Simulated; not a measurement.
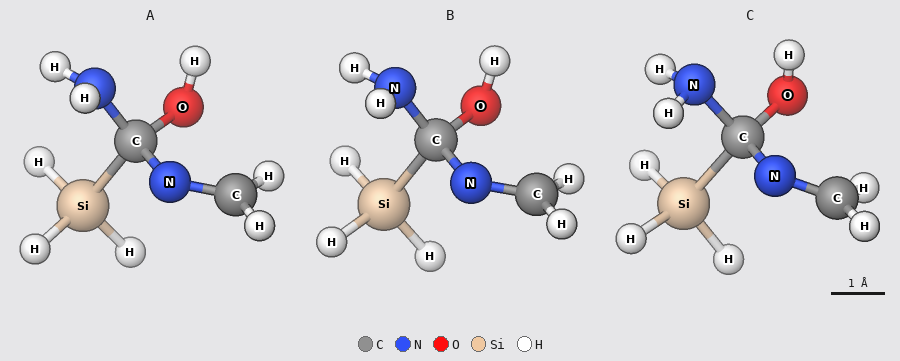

3 geometries from one relaxation of C2H8N2OSi, in shuffled order. The picture is a ball-and-stick view, seen at a tilt.

The run was meant to prepare an end point of a later path (torsion) calculation, from a guessed geometry; whether the relaxed structure still is that end point isn't judged here.

Level of theory: RKS B3LYP/6-31G. Settings: no spin polarisation; force threshold 0.015 eV/Å; at most 40 steps.

Question: Order the frames from highest to lowest energy.

Answer: C, B, A. They are steps 0, 3, 13, at +62.2 kJ/mol, +6.15 kJ/mol relative to the last. An H atom moves most after the best rigid fit: 0.51 Å. Largest moves by element: H 0.51 Å, O 0.29 Å, C 0.16 Å, N 0.15 Å, Si 0.11 Å. Among the contacts that change: C–N 1.544 → 1.442 Å, C–O 1.393 → 1.462 Å, H–O 0.936 → 0.985 Å, C–H 1.138 → 1.092 Å. Among the angles between lasting bonds that change: O–C–Si 116.4° → 103.3°, C–N–H 104.3° → 117.4°, C–N–H 104.6° → 115.0°. Over 11 accepted moves (13 points after the start) the energy falls by 62.2 kJ/mol. Largest force component: 2.5 eV/Å at the start, 0.0055 eV/Å at the end. The line search rejected the trial steps at points 9, 12 of the run, counted from 0. Cost: 79 s on 1 thread of Arm Neoverse V2, on a shared host, peak memory 0.18 GiB.
